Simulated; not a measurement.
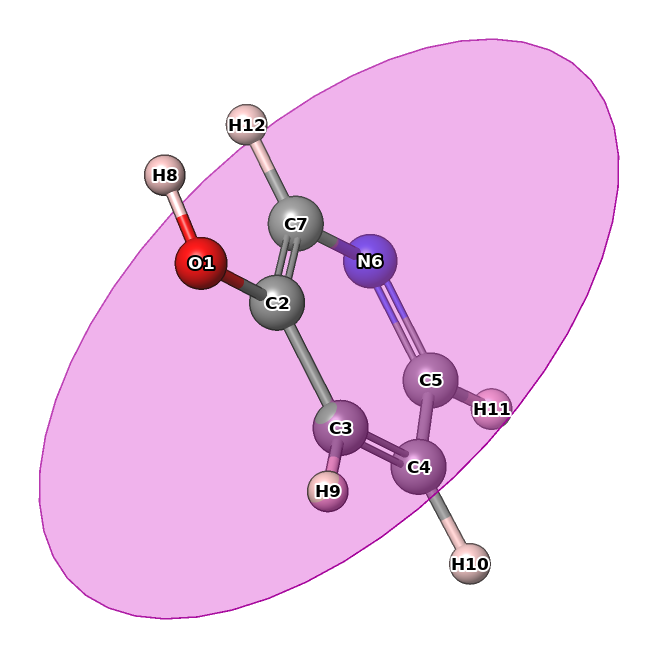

A disc through the centre of mass is drawn in. Distant atoms are faded towards the background colour. The geometry was computed by an optimisation with PBE-D4/def2-SVP. No frequency run is at hand to confirm it as a minimum.

Is the plane of the disc a mirror plane of the structure?

No. The point group is Cs, with 1 mirror plane, and this plane isn't one of its mirror planes.

Run time: a run of the calculation behind this (12 atoms in its input) took 16 s of wall time on 4 threads of Intel Xeon. The host was shared, so the time is rough. The program was a development build.
